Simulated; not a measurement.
## Run report: Ag₃HgAu, geometry relaxation

Ag₃HgAu (5 atoms in the cell), computed with DFT PBE, scalar-relativistic, plane waves, PAW, no spin polarisation.

The structure was made by swapping elements on the sites of another compound; it need not be a known phase. It belongs to a series of runs on one base structure; here: cubic perovskite type (Pm-3m, No. 221). Figures and captions count atoms from 1; the log counts them from 0 in places.

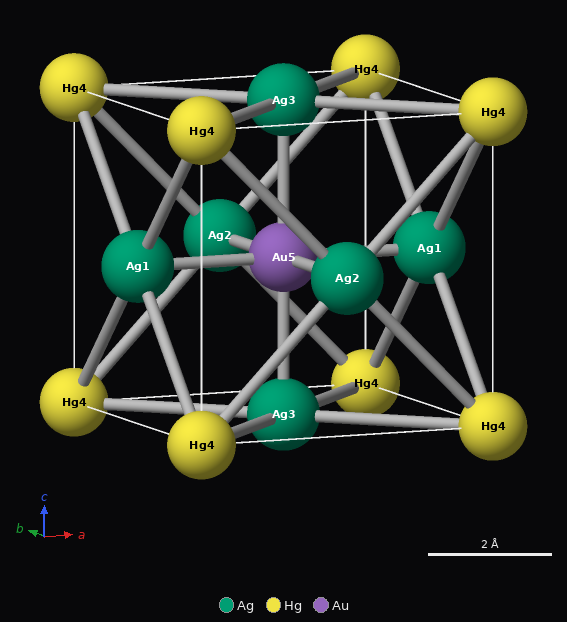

Figure 1. The input geometry (ball-and-stick view of the cell of the calculation, seen slightly off an axis; atoms are numbered from 1 in the order of the input). An atom can appear more than once, as a periodic image.

### Summary

```tsv
quantity	value
outcome	converged
space group (tolerance 0.01 Å)	Pm-3m (221)
electrons treated	96
free energy	−49731.7826 eV
Fermi energy	9.416 eV
gap on the k-point mesh	none (metallic)
pressure	0.04 GPa
final volume	141.29 Å³
largest force (length of the vector) at the end	under 0.001 eV/Å
final cell	a = 5.208 Å, b = 5.208 Å, c = 5.208 Å, α = 90.00°, β = 90.00°, γ = 90.00°
hardware	1 thread of Arm Neoverse V2, 24 GiB of memory available, shared host
wall time	33 s
peak memory	0.53 GiB
```

### Remarks

Spin–orbit coupling is left out, which matters for Au and Hg.

### Input
```yaml
crystal:
  lattice:
    - [5.2083744274, 0.0, 0.0]
    - [0.0, 5.2083744274, 0.0]
    - [0.0, 0.0, 5.2083744274]
  atoms:
    - { symbol: Ag, position: [0.0, 0.5, 0.5] }
    - { symbol: Ag, position: [0.5, 0.0, 0.5] }
    - { symbol: Ag, position: [0.5, 0.5, 0.0] }
    - { symbol: Hg, position: [0.0, 0.0, 0.0] }
    - { symbol: Au, position: [0.5, 0.5, 0.5] }
basis:
  ecutwfc: 420
kpoints:
  mp_grid: { grid: [8, 8, 8] }
hamiltonian:
  xc: pbe
scf:
  occupations: { method: gaussian, width: 0.1 }
output:
  forces: true
  stress: true
  eigenvalues: true
relax:
  adjacent_minimum: "off"
  f_tol: 0.01
  max_steps: 80
  cell: { stress_tol: 0.05 }
```

Launched with:
```bash
dft run input.yaml --threads 1 --pin off --max-ram 2560MiB --backend cpu --events-out ev --progress --plain --runs-dir out
```

### Log
```
Engine: dft, aarch64-unknown-linux-gnu
Pseudopotentials: kind: paw
Pseudopotential: Ag, paw, valence charge 19, recommended cutoff 420 eV (normal), Ag.paw
Pseudopotential: Hg, paw, valence charge 20, recommended cutoff 420 eV (normal), Hg.paw
Pseudopotential: Au, paw, valence charge 19, recommended cutoff 420 eV (normal), Au.paw
Functional definition: PBE
  parameter kappa = 0.804
  parameter beta = 0.06672455060314922
  exchange = pbe_x(kappa = kappa, mu = beta*pi^2/3)
  correlation = pbe_c(beta = beta)
Crystal: 5 atoms, lattice volume = 141.288 Å³
Basis set: ecut = 420 eV, 2777 PW (Γ), exchange–correlation on 72×72×72 points (8 copies of the dense FFT grid, shifted against one another)
Bands: 58, of which v1, the nominal top of the filled ones, is band 48 counted from 1 (47 counted from 0)
Symmetry: 48 space group operations
Space group: Pm-3m (ITA 221), of the structure as read, at distance tolerance 5.2e-5 Å
k-points: 35 of 512
Non-local potential: Ag, projectors of the file, l = 0: 3, l = 1: 2, l = 2: 2, l = 3: 1
Non-local potential: Hg, projectors of the file, l = 0: 3, l = 1: 2, l = 2: 2, l = 3: 1
Non-local potential: Au, projectors of the file, l = 0: 3, l = 1: 2, l = 2: 2, l = 3: 1
PAW form: soft (Blöchl's): semilocal exchange-correlation on the pseudo side does not see the compensation charge
PAW one-centre angular grid: Ag, 590 points (default); XC on 64 Gauss nodes
PAW one-centre angular grid: Hg, 590 points (default); XC on 64 Gauss nodes
PAW one-centre angular grid: Au, 590 points (default); XC on 64 Gauss nodes
Initial density: superposition of atomic densities (neutral atoms: chi_scale 0, normalization atom), corrected by the library's trained network
Initial wavefunctions: pseudopotential atomic-orbital guess
Functional: x = pbe(κ = 0.804, μ = 0.2195149727645171), c = pbe(β = 0.06672455060314922)
SCF iter   1: F=—  HF=-49731.784053 eV  |F-HF|=—  |Δ(HF+E_count)|=         —  Δρ=2.73e-3  dr2=1.96e-2  ethr=1.77e-3  ⟨swp⟩=5.8  Hψ=7041  notcnv=0  defer=26
preconditioner: auto → LDOS  [metal: Δε(μ)=0.071 eV  Ē_g=8.791 eV  σ=0.100 eV  W_gap=0.35  n_scr=32 (ndim 8)  ℏωp=23.4 eV  f_vac=0.071  D(μ)=1.50/eV (n_scr^D=6)  β→1.0]
SCF iter   2: F=—  HF=-49731.784372 eV  |F-HF|=—  |Δ(HF+E_count)|=   3.19e-4  Δρ=2.08e-3  dr2=6.92e-3  ethr=2.04e-5  ⟨swp⟩=2.0  Hψ=3329  notcnv=0  defer=42
SCF iter   3: F=—  HF=-49731.783040 eV  |F-HF|=—  |Δ(HF+E_count)|=   1.33e-3  Δρ=1.01e-3  dr2=1.63e-3  ethr=7.21e-6  ⟨swp⟩=2.0  Hψ=3473  notcnv=0  defer=42
SCF iter   4: F=—  HF=-49731.782632 eV  |F-HF|=—  |Δ(HF+E_count)|=   4.08e-4  Δρ=2.26e-4  dr2=8.47e-5  ethr=1.69e-6  ⟨swp⟩=2.0  Hψ=2848  notcnv=0  defer=42
SCF iter   5: F=—  HF=-49731.782625 eV  |F-HF|=—  |Δ(HF+E_count)|=   6.59e-6  Δρ=7.52e-5  dr2=9.37e-6  ethr=8.82e-8  ⟨swp⟩=2.0  Hψ=3393  notcnv=0  defer=42
SCF iter   6: F=—  HF=-49731.782624 eV  |F-HF|=—  |Δ(HF+E_count)|=   1.18e-6  Δρ=1.05e-5  dr2=1.87e-7  ethr=9.76e-9  ⟨swp⟩=2.1  Hψ=2885  notcnv=0  defer=42
SCF iter   7: F=-49731.782624 eV  HF=-49731.782624 eV  |F-HF|=2.42e-8  |Δ(HF+E_count)|=   1.34e-7  Δρ=5.56e-6  dr2=3.34e-8  ethr=1.04e-10  ⟨swp⟩=10.0  Hψ=8693  notcnv=0
SCF 1 converged in 7 iterations: F = -49731.782624 eV  dr2 = 3.34e-8
  greatest PAW one-centre occupation: 1.000 electrons in one spin orbital (limit 2), on the Ag atom at site 2 (counted from 0), in its partial waves of l = 0
relax step   1: F+E_penalty+E_count = -49731.78262441 eV  Δ(F+E_penalty+E_count) = +0.000e0 eV  max|allowed force component| = 7.952e-29 eV/Å  Δτ_max = 0.0000 Å  P = +0.040 GPa  Ω = 141.288 Å³  (7 SCF iters, dr2 threshold 1.00e-7 eV, accepted)
Initial density: handed on by an earlier stage of this run
Initial wavefunctions: pseudopotential atomic-orbital guess (no wavefunctions were taken with the density)
iter 1 solved again at ethr=1.42e-7 eV; its pass at ethr=3.10e-3 eV (dr2=1.36e-4 eV) is discarded
SCF iter   1: F=—  HF=-49731.782624 eV  |F-HF|=—  |Δ(HF+E_count)|=         —  Δρ=6.20e-6  dr2=3.97e-8  ethr=1.42e-7  ⟨swp⟩=3.0  Hψ=11999  notcnv=0
eigensolver tolerance schedule: the retry pair's looser diagonalisation over-reported the residual by 3424.14 of it (diagonalisation noise at 0.19 of the residual, at the tolerance the schedule requests for it); recorded, not acted on — ethr = c·dr2/N_el stays at c = 1.0e-1
preconditioner: auto → LDOS  [metal: Δε(μ)=0.072 eV  Ē_g=8.808 eV  σ=0.100 eV  W_gap=0.36  n_scr=32 (ndim 8)  ℏωp=23.4 eV  f_vac=0.068  D(μ)=1.56/eV (n_scr^D=6)  β→1.0]
SCF iter   2: F=—  HF=-49731.782624 eV  |F-HF|=—  |Δ(HF+E_count)|=   3.25e-7  Δρ=9.34e-6  dr2=1.04e-7  ethr=4.14e-11  ⟨swp⟩=3.0  Hψ=4211  notcnv=0
SCF iter   3: F=—  HF=-49731.782624 eV  |F-HF|=—  |Δ(HF+E_count)|=   3.07e-8  Δρ=9.18e-7  dr2=3.80e-10  ethr=4.14e-11  ⟨swp⟩=2.0  Hψ=3640  notcnv=0
SCF iter   4: F=—  HF=-49731.782624 eV  |F-HF|=—  |Δ(HF+E_count)|=  6.40e-10  Δρ=2.20e-7  dr2=7.44e-11  ethr=1.00e-12  ⟨swp⟩=7.2  Hψ=8611  notcnv=0
SCF iter   5: F=—  HF=-49731.782624 eV  |F-HF|=—  |Δ(HF+E_count)|=    0.00e0  Δρ=2.41e-7  dr2=8.31e-11  ethr=1.00e-12  ⟨swp⟩=4.8  Hψ=6810  notcnv=0
SCF iter   6: F=-49731.782624 eV  HF=-49731.782624 eV  |F-HF|=7.28e-12  |Δ(HF+E_count)|=  2.18e-11  Δρ=1.02e-7  dr2=1.32e-11  ethr=1.00e-12  ⟨swp⟩=3.0  Hψ=6768  notcnv=0
SCF 2 converged in 6 iterations: F = -49731.782624 eV  dr2 = 1.32e-11
  greatest PAW one-centre occupation: 1.000 electrons in one spin orbital (limit 2), on the Ag atom at site 1 (counted from 0), in its partial waves of l = 0
relax step   2: F+E_penalty+E_count = -49731.78262443 eV  Δ(F+E_penalty+E_count) = -1.854e-8 eV  max|allowed force component| = 8.993e-29 eV/Å  Δτ_max = 0.0000 Å  P = +0.040 GPa  Ω = 141.288 Å³  stress off target by 3.96e-2 GPa  SCF on the basis re-selected at this cell (its energy is not comparable with the rows above)  (6 SCF iters)
```

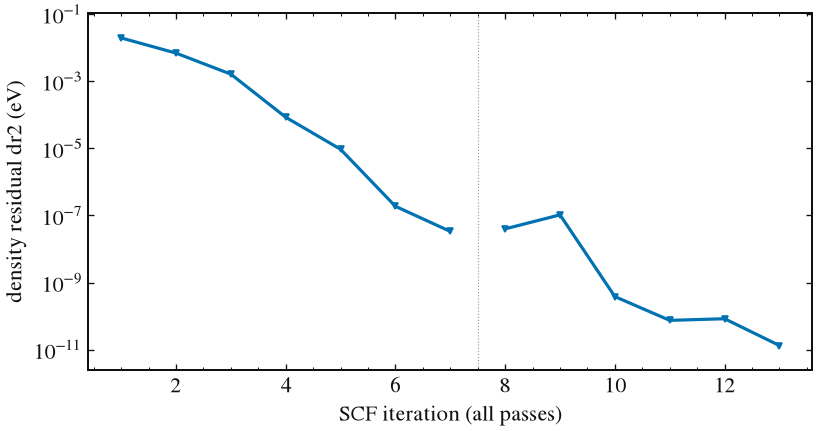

Figure 2. Convergence of the self-consistent field: density residual dr2 against the SCF iteration. The dotted lines part the SCF passes of the relaxation: geometry steps, rejected trials and re-solves on a re-selected basis. The passes take 7 and 6 iterations.

```
basis re-selected at this cell: Δ(F+E_penalty+E_count) = -1.854e-8 eV, ΔP = -0.000 GPa vs the last step (what re-selecting the basis moved, of the pressure what is left beyond the Pulay correction that the steps carried, after the strain that the cell walked since its last selection, with what the two solves' SCF thresholds leave and, on support functions, any second-order correction that the steps lacked; it is no measure of the basis error at this ecutwfc). This SCF's stress stands 3.96e-2 GPa from its target on what of the cell is left free (relax.cell.stress_tol is 5.00e-2 GPa) and its largest allowed force component is 8.99e-29 eV/Å (relax.f_tol is 1.00e-2 eV/Å): within both
SCF converged after 6 iterations
Free energy (F): -49731.782624 eV
Harris-Foulkes:  -49731.782624 eV  (|F-HF|=7.28e-12)
Internal energy: -49731.774848 eV  (E = F + TS)
E sigma→0 (E₀):  -49731.778736 eV
Entropy (-TS):   -0.007776 eV (-1.555 meV/atom)
Fermi energy:    9.415738 eV
--- Per-component energies (eV) ---
  E_band       = -1997.541470
  E_kinetic    = 2791.542107
  E_local      = -15324.923154  (includes V_loc(G=0)·N_el)
  E_nonlocal   = 390.590706
  E_hartree    = 6714.290747
  E_xc         = -997.730086
  E_vxc        = -1234.426078  (∫ρ·V_xc dr)
  E_paw        = -31363.206185  (= ΣΔE_a)
  E_vpaw       = -2048.909849  (= ΣTr[D̂ρ^β])
  E_aug_tail   = 0.003301  (compensation charges beyond the density's cutoff)
  E_ewald      = -11942.342284
  E_smearing   = -0.007776  (= −TS)
  E_closure    = -0.000000  (closes the sum)
  Σ components = -49731.782624   (vs F -49731.782624, Δ=0.00e0)
--- Forces (eV/Å), atoms counted from 1 ---
  atom   1  Ag     0.00000000    -0.00000000    -0.00000000
  atom   2  Ag    -0.00000000    -0.00000000    -0.00000000
  atom   3  Ag     0.00000000    -0.00000000    -0.00000000
  atom   4  Hg     0.00000000     0.00000000     0.00000000
  atom   5  Au     0.00000000    -0.00000000    -0.00000000
  max |Σ_I F_I| component: 2.87e-28 eV/Å
--- Stress (GPa, compression-positive) ---
        0.039602       0.000000       0.000000
        0.000000       0.039602       0.000000
       -0.000000       0.000000       0.039602
  P = ⅓ Tr σ = 0.0396 GPa (0.396 kbar)
--- Band table (eV; the first three rows and the last of 35) ---
  k-point 0: bands = ["-104.5142", "-95.8388", "-81.6798", "-81.6796", "-81.6796", "-52.9627", "-52.9627", "-52.9627", "-47.3067", "-47.3067", "-47.3067", "-45.2662", "-45.2662", "-45.2662", "-45.1313", "-45.1313", "-45.1313", "-45.1311", "-45.1311", "-45.1311", "2.8769", "3.4785", "3.4785", "3.5760", "3.5760", "3.5760", "3.5809", "3.5809", "4.2215", "4.2215", "4.2215", "4.8378", "5.8719", "5.8719", "6.1650", "6.1650", "6.1650", "6.2838", "6.2838", "6.2838", "6.3871", "7.3026", "7.3026", "7.3026", "7.6967", "7.6967", "9.0588", "10.3167", "10.3167", "10.3167", "13.0687", "13.0687", "14.8866", "14.8866", "14.8866", "16.3333", "16.3333", "16.3333"]
  k-point 1: bands = ["-104.5142", "-95.8388", "-81.6798", "-81.6796", "-81.6796", "-52.9627", "-52.9627", "-52.9627", "-47.3067", "-47.3067", "-47.3051", "-45.2682", "-45.2662", "-45.2662", "-45.1313", "-45.1313", "-45.1313", "-45.1311", "-45.1311", "-45.1311", "2.9477", "3.4812", "3.5563", "3.5814", "3.5838", "3.5839", "3.5839", "3.6024", "4.2179", "4.2624", "4.2624", "4.8911", "5.8675", "5.8896", "6.1474", "6.1474", "6.1617", "6.2346", "6.2346", "6.2838", "6.3717", "7.2369", "7.2369", "7.3018", "7.5764", "7.6905", "8.5887", "10.2773", "10.4840", "10.4840", "13.1061", "13.6434", "14.3385", "14.7533", "14.7533", "15.9935", "16.2829", "16.2829"]
  k-point 2: bands = ["-104.5142", "-95.8388", "-81.6798", "-81.6796", "-81.6796", "-52.9627", "-52.9627", "-52.9627", "-47.3067", "-47.3067", "-47.3012", "-45.2730", "-45.2662", "-45.2662", "-45.1313", "-45.1313", "-45.1313", "-45.1311", "-45.1311", "-45.1311", "3.0835", "3.4874", "3.5911", "3.5949", "3.6018", "3.6018", "3.6043", "3.9033", "4.2089", "4.3765", "4.3765", "5.0515", "5.8526", "5.9392", "6.0598", "6.0598", "6.1359", "6.1359", "6.1538", "6.2839", "6.3276", "7.1067", "7.1067", "7.2306", "7.2999", "7.6190", "7.6755", "10.1911", "10.9251", "10.9251", "13.2165", "13.5825", "14.2482", "14.2482", "14.9769", "15.3513", "16.4580", "16.4580"]
  k-point 34: bands = ["-104.5142", "-95.8388", "-81.6797", "-81.6797", "-81.6797", "-52.9627", "-52.9627", "-52.9627", "-47.2954", "-47.2954", "-47.2954", "-45.2837", "-45.2781", "-45.2781", "-45.1332", "-45.1332", "-45.1332", "-45.1295", "-45.1295", "-45.1295", "3.5622", "3.5622", "3.5622", "3.6651", "3.6651", "5.1695", "5.1695", "5.1695", "5.2017", "5.2601", "5.2601", "5.4131", "5.4131", "5.4131", "5.7971", "5.7971", "5.7971", "5.8547", "5.8547", "5.8547", "5.9902", "6.2267", "6.2267", "6.3119", "6.3119", "6.3119", "7.8679", "9.5275", "9.5275", "9.5275", "10.4918", "10.4918", "10.4918", "19.8853", "19.8853", "19.8853", "20.2574", "20.2574"]
--- Relaxed structure (1 steps of the walk, 1 accepted, 1 SCFs on fresh bases) ---
  F+E_penalty+E_count = -49731.78262443 eV   max|allowed force component| = 8.993e-29 eV/Å   (the final SCF, on the basis selected at the relaxed cell)
  cell:  # Å, volume = 141.2884 Å³
    - [5.2083744274, 0.0, 0.0]
    - [0.0, 5.2083744274, 0.0]
    - [0.0, 0.0, 5.2083744274]
  atoms:
    - { symbol: Ag, position: [0.0, 0.5, 0.5] }
    - { symbol: Ag, position: [0.5, 0.0, 0.5] }
    - { symbol: Ag, position: [0.5, 0.5, 0.0] }
    - { symbol: Hg, position: [0.0, 0.0, 0.0] }
    - { symbol: Au, position: [0.5, 0.5, 0.5] }
```

### Trajectory as extended XYZ (Å, eV, eV/Å), 2 frames, from step=1 to step=2
```
5
Lattice="5.2084 0.0000 0.0000 0.0000 5.2084 0.0000 0.0000 0.0000 5.2084" Properties=species:S:1:pos:R:3:forces:R:3 step=1 energy=-49731.78262 pressure_GPa=0.04
Ag    0.0000    2.6042    2.6042    0.0000   0.0000   0.0000
Ag    2.6042    0.0000    2.6042    0.0000   0.0000   0.0000
Ag    2.6042    2.6042    0.0000    0.0000   0.0000   0.0000
Hg    0.0000    0.0000    0.0000    0.0000   0.0000   0.0000
Au    2.6042    2.6042    2.6042    0.0000   0.0000   0.0000
5
Lattice="5.2084 0.0000 0.0000 0.0000 5.2084 0.0000 0.0000 0.0000 5.2084" Properties=species:S:1:pos:R:3:forces:R:3 step=2 energy=-49731.78262 pressure_GPa=0.04
Ag    0.0000    2.6042    2.6042    0.0000   0.0000   0.0000
Ag    2.6042    0.0000    2.6042    0.0000   0.0000   0.0000
Ag    2.6042    2.6042    0.0000    0.0000   0.0000   0.0000
Hg    0.0000    0.0000    0.0000    0.0000   0.0000   0.0000
Au    2.6042    2.6042    2.6042    0.0000   0.0000   0.0000
```

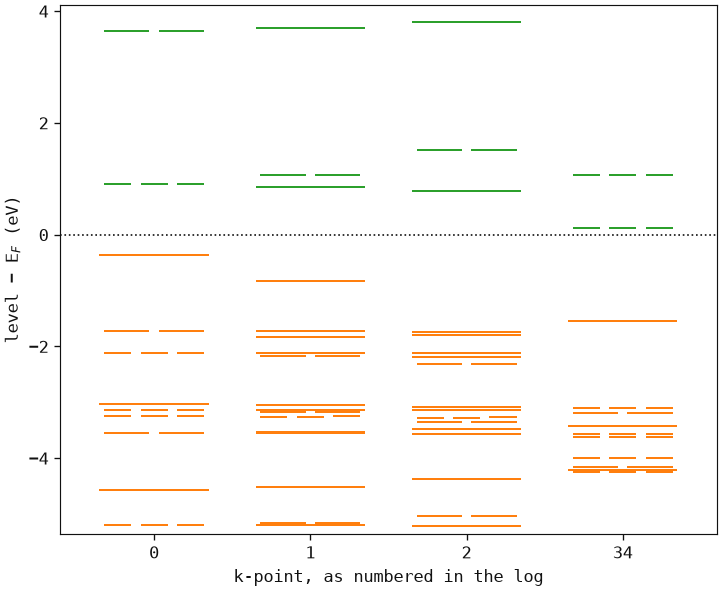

Figure 3. Kohn–Sham levels near the Fermi level (dotted) at the few k-points that the log prints; levels within 0.02 eV of each other stand side by side. The system is metallic on the full mesh.
